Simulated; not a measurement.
Input

```
crystal:
  periodic: [false, false, false]
  atoms:
    - {symbol: Al, position_ang: [-0.230897, 0.229453, 0.338302]}
    - {symbol: H, position_ang: [0.832238, 0.803383, 1.458879]}
    - {symbol: C, position_ang: [0.227868, 0.272224, -1.540624]}
    - {symbol: O, position_ang: [-1.845255, 0.118958, 0.842854]}
    - {symbol: H, position_ang: [1.189991, -0.543954, 1.633347]}
    - {symbol: Cl, position_ang: [1.014050, -1.861072, 1.288554]}
    - {symbol: H, position_ang: [1.295875, 0.105167, -1.699652]}
    - {symbol: H, position_ang: [-0.028597, 1.238861, -1.984381]}
    - {symbol: H, position_ang: [-0.322464, -0.496092, -2.090148]}
    - {symbol: H, position_ang: [-2.132808, 0.133172, 1.752969]}
basis:
  gaussian: {orbitals: def2-TZVPP}
hamiltonian: {xc: pbe0, dispersion: d4}
output: {orbitals: {seedname: orbitals}}
```

Launched as:

```sh
dft run in.yaml --threads 4 --pin off --events-out ev --progress --plain --max-ram 9574MiB
```

A transition-state structure; geometry: PBE0-D4/def2-TZVP.

All numbers below come from RKS PBE0-D4/def2-TZVPP.

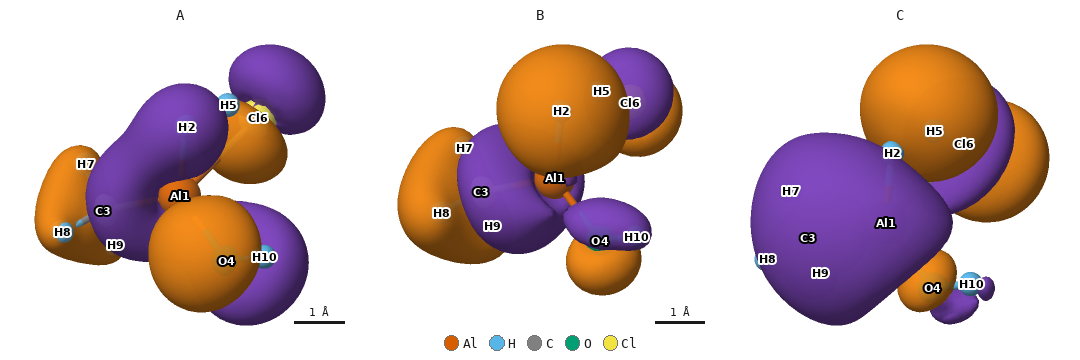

CH$_{6}$AlClO. Three frontier orbitals at ±0.06 Å⁻³ᐟ² (orange and purple are the two phases), in no order.

Order the three orbitals by energy and name them.

A is the HOMO−1 (−8.89 eV). Its weight (Hirshfeld) is mainly on O4 (about 55 %), Al1 (about 10 %), Cl6 (about 10 %) and C3 (about 10 %). B is the HOMO (−8.20 eV). It lies mainly on C3 (about 30 %), H2 (about 20 %), Al1 (about 20 %) and Cl6 (about 10 %). C is the LUMO (−0.28 eV). It lies mainly on Al1 (about 35 %), Cl6 (about 25 %), H5 (about 15 %) and H2 (about 10 %).

What is the HOMO–LUMO gap?

7.92 eV between the orbital energies.

The PBE0-D4/def2-TZVPP run behind this (10 atoms in its input) took 4.6 s (wall time) on 4 threads of Intel Xeon at 2.5 GHz. The host was shared, and the program was a development build.
